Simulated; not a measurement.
# Ga: further runs on a relaxed guess

Aim: for this structure of Ga, see whether it has a gap, which orbitals make up the states near it and how charge is shared, tighten the relaxation, compute its phonons and repeat the electronic structure at other levels of theory.

Computed with an electronic-structure code (DFT PBE, scalar-relativistic, plane waves, PAW, unless a step names another level, unless a step's input says otherwise).

**1. The structure to begin with**

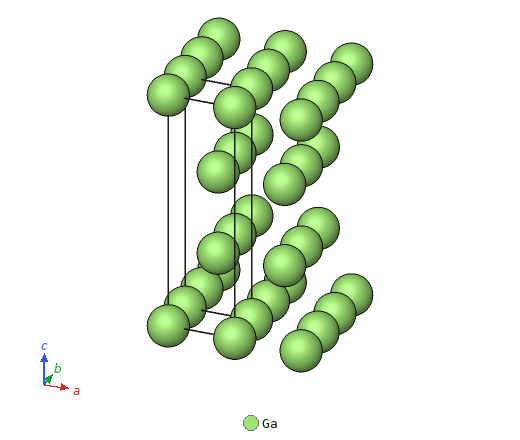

The starting structure, seen slightly off an axis (gallium green). 2×3×1 cells are drawn. Atoms on the faces are drawn again on the opposite ones.

Coordinates:

```
CELL_PARAMETERS angstrom
2.91653 0.00000 0.00000
-1.45827 2.52579 0.00000
0.00000 0.00000 7.82896
ATOMIC_POSITIONS crystal
Ga 0.66667 0.33333 0.67611
Ga 0.66667 0.33333 0.32389
Ga 0.00000 0.00000 0.00000
```

It is the end of an earlier relaxation with the same method, from a generated guess; it is a trial structure. At a tolerance of 0.05 Å it has space group P-6m2 (No. 187); it has 19.22 Å³/atom, an uncorrected energy of +0.03 eV/atom over the standard state.

**2. Electronic structure at the relaxed geometry**

The input, input.yaml:

```yaml
crystal:
  lattice:
    - [2.9165307816, 0.0, 0.0]
    - [-1.4582653908, 2.5257897478, 0.0]
    - [0.0, 0.0, 7.8289643528]
  atoms:
    - { symbol: Ga, position: [0.6666666667, 0.3333333333, 0.6761113589] }
    - { symbol: Ga, position: [0.6666666667, 0.3333333333, 0.3238886411] }
    - { symbol: Ga, position: [0.0, 0.0, 0.0] }
basis:
  ecutwfc: 420
kpoints:
  mp_grid: { grid: [18, 18, 6] }
  band_path:
    path:
      - [[0.0, 0.0, 0.0], [0.5, 0.0, 0.0], [0.33333333, 0.33333333, 0.0], [0.0, 0.0, 0.0], [0.0, 0.0, 0.5], [0.5, 0.0, 0.5], [0.33333333, 0.33333333, 0.5], [0.0, 0.0, 0.5]]
      - [[0.5, 0.0, 0.5], [0.5, 0.0, 0.0]]
      - [[0.33333333, 0.33333333, 0.5], [0.33333333, 0.33333333, 0.0]]
    npoints: 14
hamiltonian:
  xc: pbe
scf:
  occupations: { method: gaussian, width: 0.1 }
  n_extra_bands: 7
output:
  forces: true
  stress: true
  eigenvalues: true
  populations: true
  dos: { projected: true, de: 0.02, nscf_kmesh: { grid: [22, 22, 8] } }
  bader: true
  write_density: true
  write_potential: true
  elf: true
  volumetric_format: npy
```

On the command line:

```console
$ dft run input.yaml --threads 1 --pin off --max-ram 2560MiB --backend cpu --events-out ev --progress --plain --runs-dir out
```

Standard output:

```text
Warning: RAYON_NUM_THREADS=1 ignored (pool sized by the plan → 1); use --threads N
scf.n_extra_bands = 7 over 20 filled bands (N_el = 39.0): the run solves 27 bands
Engine: dft, x86_64-unknown-linux-gnu
Pseudopotentials: kind: paw
Pseudopotential: Ga, paw, valence charge 13, recommended cutoff 420 eV (normal), Ga.paw
Functional definition: PBE
  parameter kappa = 0.804
  parameter beta = 0.06672455060314922
  exchange = pbe_x(kappa = kappa, mu = beta*pi^2/3)
  correlation = pbe_c(beta = beta)
Crystal: 3 atoms, lattice volume = 57.672 Å³
Basis set: ecut = 420 eV, 1119 PW (Γ), exchange–correlation on 40×40×108 points (8 copies of the dense FFT grid, shifted against one another)
Bands: 27, of which v1, the nominal top of the filled ones, is band 20 counted from 1 (19 counted from 0)
Symmetry: 12 space group operations
Space group: P-6m2 (ITA 187), of the structure as read, at distance tolerance 3.9e-5 Å
k-points: 148 of 1944 (time reversal used)
Non-local potential: Ga, projectors of the file, l = 0: 2, l = 1: 2, l = 2: 3, l = 3: 1
PAW form: soft (Blöchl's): semilocal exchange-correlation on the pseudo side does not see the compensation charge
PAW one-centre angular grid: Ga, 590 points (default); XC on 64 Gauss nodes
Initial density: superposition of atomic densities (neutral atoms: chi_scale 0, normalization atom), corrected by the library's trained network
Initial wavefunctions: pseudopotential atomic-orbital guess
Functional: x = pbe(κ = 0.804, μ = 0.2195149727645171), c = pbe(β = 0.06672455060314922)
SCF iter   1: F=—  HF=-11348.973042 eV  |F-HF|=—  |Δ(HF+E_count)|=         —  Δρ=1.57e-3  dr2=2.47e-3  ethr=1.77e-3  ⟨swp⟩=5.3  Hψ=16619  notcnv=0  defer=43
preconditioner: auto → Kerker (q_TF=auto, 2.556 Å⁻¹)  [metal: Δε(μ)=0.009 eV  Ē_g=17.784 eV  σ=0.100 eV  W_gap=0.05  n_scr=12 (ndim 8)  ℏωp=30.5 eV  f_vac=0.000  D(μ)=1.34/eV (n_scr^D=4)]
SCF iter   2: F=—  HF=-11348.972100 eV  |F-HF|=—  |Δ(HF+E_count)|=   9.42e-4  Δρ=8.61e-4  dr2=1.02e-3  ethr=6.35e-6  ⟨swp⟩=2.0  Hψ=7263  notcnv=0  defer=46
SCF iter   3: F=—  HF=-11348.972020 eV  |F-HF|=—  |Δ(HF+E_count)|=   8.07e-5  Δρ=4.76e-4  dr2=3.77e-4  ethr=2.62e-6  ⟨swp⟩=2.0  Hψ=5929  notcnv=0  defer=46
SCF iter   4: F=—  HF=-11348.971975 eV  |F-HF|=—  |Δ(HF+E_count)|=   4.51e-5  Δρ=1.86e-4  dr2=3.49e-5  ethr=9.66e-7  ⟨swp⟩=1.7  Hψ=3908  notcnv=0  defer=46
SCF iter   5: F=—  HF=-11348.971964 eV  |F-HF|=—  |Δ(HF+E_count)|=   1.00e-5  Δρ=8.15e-5  dr2=4.29e-6  ethr=8.95e-8  ⟨swp⟩=2.0  Hψ=6522  notcnv=0  defer=46
SCF iter   6: F=—  HF=-11348.971963 eV  |F-HF|=—  |Δ(HF+E_count)|=   1.96e-6  Δρ=3.17e-5  dr2=6.65e-7  ethr=1.10e-8  ⟨swp⟩=2.0  Hψ=6332  notcnv=0  defer=46
SCF iter   7: F=-11348.971962 eV  HF=-11348.971962 eV  |F-HF|=1.15e-7  |Δ(HF+E_count)|=   3.35e-7  Δρ=1.15e-5  dr2=9.54e-8  ethr=2.56e-10  ⟨swp⟩=9.0  Hψ=27712  notcnv=0
SCF 1 converged in 7 iterations: F = -11348.971962 eV  dr2 = 9.54e-8
NSCF: frozen V_eff on 129 k-points
NSCF: frozen V_eff on 260 k-points
SCF converged after 7 iterations
Free energy (F): -11348.971962 eV
Harris-Foulkes:  -11348.971962 eV  (|F-HF|=1.15e-7)
Internal energy: -11348.965407 eV  (E = F + TS)
E sigma→0 (E₀):  -11348.968684 eV
Entropy (-TS):   -0.006556 eV (-2.185 meV/atom)
Fermi energy:    9.468108 eV
--- Per-component energies (eV) ---
  E_band       = -115.592198
  E_kinetic    = 343.580696
  E_local      = -5425.591701  (includes V_loc(G=0)·N_el)
  E_nonlocal   = 1266.378553
  E_hartree    = 2545.394145
  E_xc         = -208.045406
  E_vxc        = -174.230837  (∫ρ·V_xc dr)
  E_paw        = -5956.328710  (= ΣΔE_a)
  E_vpaw       = -1216.515272  (= ΣTr[D̂ρ^β])
  E_aug_tail   = -0.000298  (compensation charges beyond the density's cutoff)
  E_ewald      = -3914.352685
  E_smearing   = -0.006556  (= −TS)
  E_closure    = -0.000000  (closes the sum)
  Σ components = -11348.971962   (vs F -11348.971962, Δ=0.00e0)
--- Forces (eV/Å), atoms counted from 1 ---
  atom   1  Ga    -0.00000000    -0.00000000     0.00100328
  atom   2  Ga    -0.00000000    -0.00000000    -0.00100328
  atom   3  Ga     0.00000000     0.00000000     0.00000000
  max |Σ_I F_I| component: 3.78e-17 eV/Å
--- Stress (GPa, compression-positive) ---
       -0.016088       0.000000       0.000000
        0.000000      -0.016088      -0.000000
        0.000000      -0.000000       0.018023
  P = ⅓ Tr σ = -0.0047 GPa (-0.047 kbar)
--- Band table (eV; the first three rows and the last of 148) ---
  k-point 0: bands = ["-5.5828", "-5.4965", "-5.4327", "-5.4327", "-5.4314", "-5.4205", "-5.4205", "-5.4202", "-5.4202", "-5.3002", "-5.3002", "-5.2967", "-5.2967", "-5.2213", "-5.2213", "-1.4993", "0.8486", "1.2334", "8.7751", "9.0202", "19.4828", "20.2149", "20.2149", "21.5815", "21.5815", "22.1283", "22.1283"]
  k-point 1: bands = ["-5.5811", "-5.4985", "-5.4321", "-5.4321", "-5.4306", "-5.4248", "-5.4248", "-5.4158", "-5.4158", "-5.3140", "-5.3140", "-5.2808", "-5.2808", "-5.2241", "-5.2241", "-1.4341", "0.2630", "1.9430", "7.3315", "10.6097", "18.3408", "20.2726", "20.2726", "21.3922", "21.3922", "22.2367", "22.2367"]
  k-point 2: bands = ["-5.5777", "-5.5026", "-5.4312", "-5.4312", "-5.4293", "-5.4277", "-5.4277", "-5.4125", "-5.4125", "-5.3248", "-5.3248", "-5.2634", "-5.2634", "-5.2320", "-5.2320", "-1.2449", "-0.3345", "2.8758", "5.9804", "12.4363", "16.3966", "20.4412", "20.4412", "21.0477", "21.0477", "22.3703", "22.3703"]
  k-point 147: bands = ["-5.5027", "-5.4915", "-5.4333", "-5.4332", "-5.3699", "-5.3650", "-5.3564", "-5.3490", "-5.3252", "-5.3237", "-5.3225", "-5.3177", "-5.3069", "-5.2282", "-5.1974", "6.1925", "6.5508", "6.7557", "7.9422", "7.9997", "8.3513", "11.1034", "11.3587", "11.5485", "11.7883", "13.5791", "15.7989"]
--- Löwdin populations: 3 sites ---
  site symbol       q [e]
     0     Ga     12.9778
     1     Ga     12.9778
     2     Ga     12.9822
  spilling = 0.001596 (of n_electrons = 39.000000)
--- Bader charges: 3 sites ---
  site symbol  charge [e]  shift [e]
     0     Ga      0.0084     0.0000
     1     Ga      0.0085     0.0000
     2     Ga     -0.0169     0.0000
  estimated error of the sums over rays = 4.2e-4 e
```

Wall time 33 s (1 thread of Intel Xeon Platinum 8559C (Emerald Rapids), shared host); peak memory 0.57 GiB.

Site by site:

```csv
atom,Löwdin electrons,Bader charge (e),Bader volume (Å³)
Ga1,12.98,+0.01,19.4
Ga2,12.98,+0.01,19.4
Ga3,12.98,-0.02,18.8
```

bands.tsv at the labelled points (eV, zero at the Fermi level; the bands nearest the Fermi level):

```tsv
point	band 17	band 18	band 19	band 20	band 21	band 22	band 23	band 24
Γ	-8.62	-8.23	-0.69	-0.45	10.02	10.75	10.75	12.11
M	-4.54	-2.92	-2.67	-2.20	-1.69	4.16	4.52	5.82
K	-3.10	-1.93	-1.34	-0.89	-0.49	0.15	0.28	0.64
Γ	-8.62	-8.23	-0.69	-0.45	10.02	10.75	10.75	12.11
A	-10.14	-5.99	-4.23	4.72	5.10	11.21	11.21	11.27
L	-4.60	-4.06	-3.50	-0.24	-0.14	0.87	3.27	6.28
H	-2.92	-2.71	-1.53	-1.47	-1.12	1.64	1.89	2.08
A	-10.14	-5.99	-4.23	4.72	5.10	11.21	11.21	11.27
L	-4.60	-4.06	-3.50	-0.24	-0.14	0.87	3.27	6.28
M	-4.54	-2.92	-2.67	-2.20	-1.69	4.16	4.52	5.82
H	-2.92	-2.71	-1.53	-1.47	-1.12	1.64	1.89	2.08
K	-3.10	-1.93	-1.34	-0.89	-0.49	0.15	0.28	0.64
```

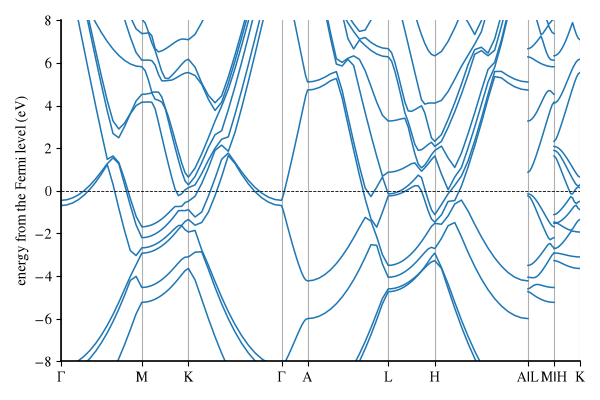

Bands along the path. Deeper bands lie below the window drawn.

Counts of states by energy window (eV from the Fermi level), total and by projection:

```csv
from,to,total,Ga 4s,Ga 4p
-8,-7,0.70,0.33,0.37
-7,-6,0.83,0.41,0.41
-6,-5,0.97,0.53,0.43
-5,-4,0.92,0.52,0.38
-4,-3,0.95,0.47,0.47
-3,-2,0.98,0.34,0.63
-2,-1,1.14,0.30,0.82
-1,0,1.22,0.33,0.86
0,1,1.36,0.31,1.01
1,2,1.29,0.28,0.97
2,3,1.33,0.28,0.98
3,4,1.40,0.25,1.04
4,5,1.66,0.22,1.28
5,6,1.64,0.17,1.32
```

A further 31 or so states lie below the table's range.

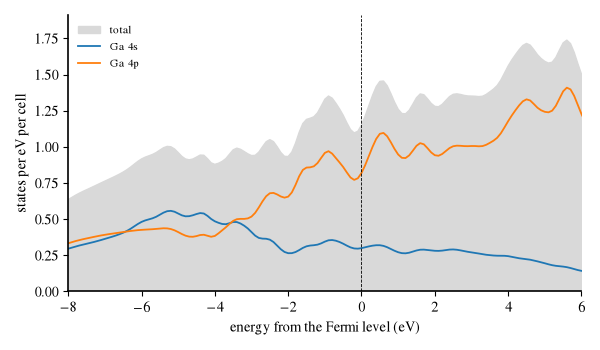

Total and projected density of states, smoothed over about 0.40 eV.

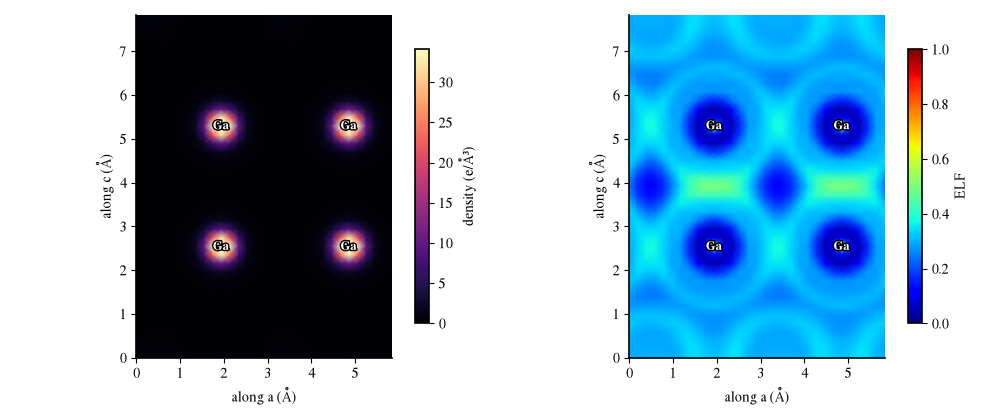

Density (left) and ELF (right) in a lattice plane of the grid's cell (edges 2.92 and 7.83 Å, at 0.333 of the third edge), which holds Ga. Only atoms in the plane are labelled; the density scale stops at 34.09 e/Å³. Both are smooth fields of the valence electrons: close to the nuclei they are not physical.

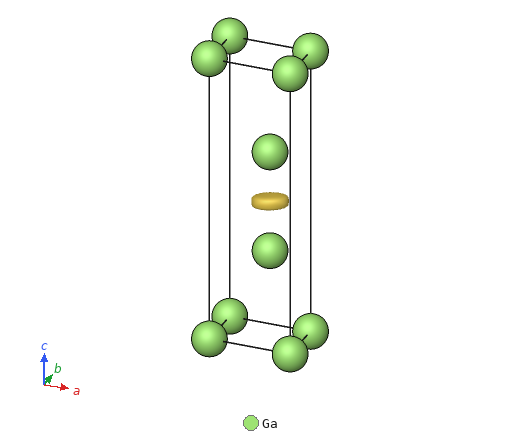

Surface of ELF = 0.44, drawn in one cell.

Outside the cores ELF peaks at 0.50 on the Ga–Ga line, 1.4 Å from Ga.

[end of part 1 of 3]
